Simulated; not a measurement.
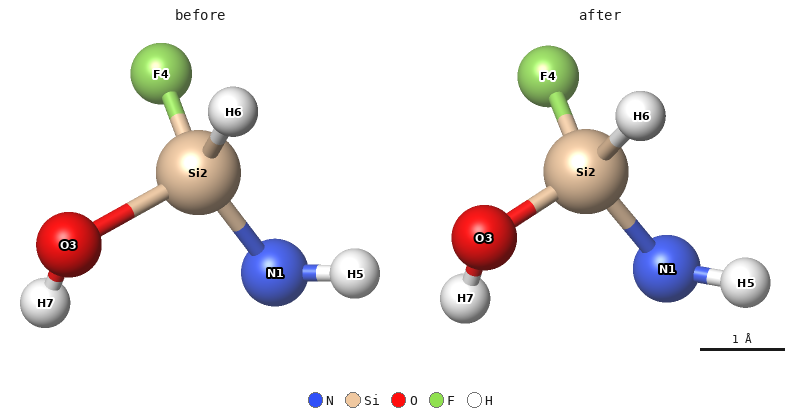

The structure of SiNH$_{3}$OF (multiplicity 2) before (left) and after (right) a relaxation, at one scale.

The picture is a ball-and-stick view, seen at a tilt.

Computed with UKS r2SCAN/cc-pVTZ.

The input:
```yaml
crystal:
  periodic: [false, false, false]
  atoms:
    - {symbol: N, position_ang: [-0.811179, 0.670592, -1.140511]}
    - {symbol: Si, position_ang: [-0.241130, -0.129604, 0.286588]}
    - {symbol: O, position_ang: [1.618370, -0.414103, 0.061893]}
    - {symbol: F, position_ang: [-0.905795, -1.476652, 0.553057]}
    - {symbol: H, position_ang: [-1.297607, 1.528660, -0.859202]}
    - {symbol: H, position_ang: [-0.263429, 0.376702, 1.618020]}
    - {symbol: H, position_ang: [1.851686, -0.535121, -0.827724]}
basis:
  gaussian: {orbitals: cc-pVTZ}
magnetization: {spin_polarized: true, initial_magnetization: 1}
hamiltonian: {xc: {name: r2SCAN}, pseudopotentials: {relativity: none}}
scf: {lower_state_search: full}
relax: {f_tol: 0.0001, max_steps: 3}
```

Run as
```bash
dft run in.yaml --threads 2 --pin off --events-out ev --progress --plain --max-ram 32768MiB --backend cpu
```

**What changed between the two?**

The relaxation stopped without meeting its thresholds, so the last structure isn't shown to be converged. The input was poor on purpose: steps. Over 2 geometry steps the energy falls by 18.5 kcal/mol. Largest force component: 5.8 eV/Å at the start, 3.7 eV/Å at the end. H7 moves most after the best rigid fit: 0.27 Å. Largest moves by element: H 0.27 Å, O 0.21 Å, F 0.18 Å, Si 0.17 Å, N 0.12 Å. Near-neighbour distances that change, for instance: Si2–O3 1.895 → 1.545 Å, Si2–F4 1.526 → 1.594 Å, Si2–H6 1.425 → 1.482 Å, O3–H7 0.928 → 0.964 Å. Bond angles that change, for instance: N1–Si2–H6 126.9° → 116.7°, F4–Si2–H6 98.3° → 107.7°, O3–Si2–H6 100.3° → 107.7°. The run took roughly 50 core-seconds on a shared host.
